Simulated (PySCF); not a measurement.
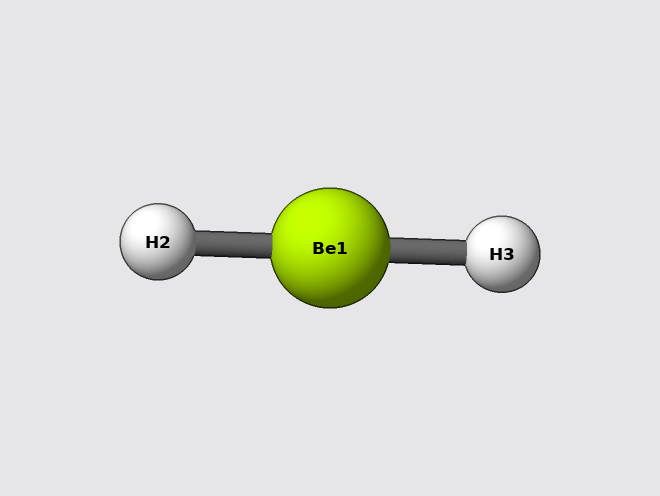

Computed geometry: PBE0-D3(BJ)/def2-SVP optimisation. No frequency run is at hand to confirm it as a minimum. Properties computed with GIAO KT3/pcSseg-2 NMR shielding, non-relativistic, gas phase (PySCF 2.14.0). Principal shieldings σ11 ≤ σ22 ≤ σ33, span Ω = σ33 − σ11, skew κ = 3(σiso − σ22)/Ω.

Give the shielding tensors of the Be atoms.

| atom | σ11 | σ22 | σ33 | σiso | Ω | κ |
| --- | --- | --- | --- | --- | --- | --- |
| Be1 | 45.1 | 45.1 | 149.6 | 79.9 | 104.4 | 1.00 |

Shieldings and span in ppm.

Timing: the KT3/pcSseg-2 NMR shielding run behind this (3 atoms in its input) took 0.39 s on one thread of Arm Neoverse V2, with a peak memory of 0.25 GiB. The host was shared, so the time is rough.
